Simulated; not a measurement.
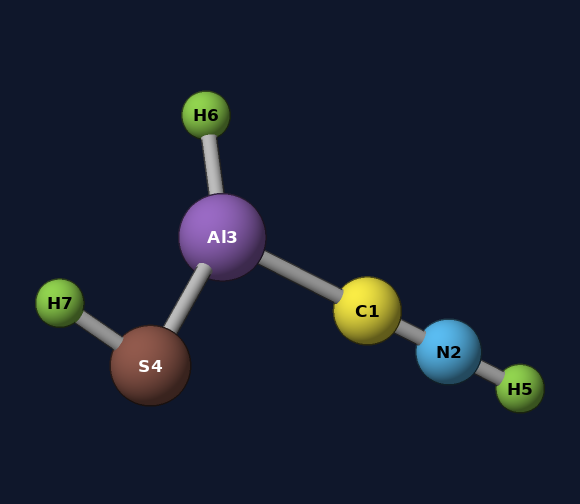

The questions are on Mulliken charges. Charge +1, singlet. The computed structure is the end point of a PBE-D4/def2-SVP optimisation. No frequency run is at hand to confirm it as a minimum. Level of theory: RKS PBE-D4/def2-SVP.

Give the Mulliken charges atom by atom.

```tsv
atom	value (e)
C1	−0.02
N2	0.15
Al3	0.64
S4	−0.14
H5	0.24
H6	−0.03
H7	0.16
```

Mulliken values depend strongly on the basis set and can even reverse the polarity of a bond.

Run time: a run of the calculation behind this (7 atoms in its input) needed 51 s of wall time on 2 threads of Arm Neoverse V2. The host was shared, and the program was a development build.
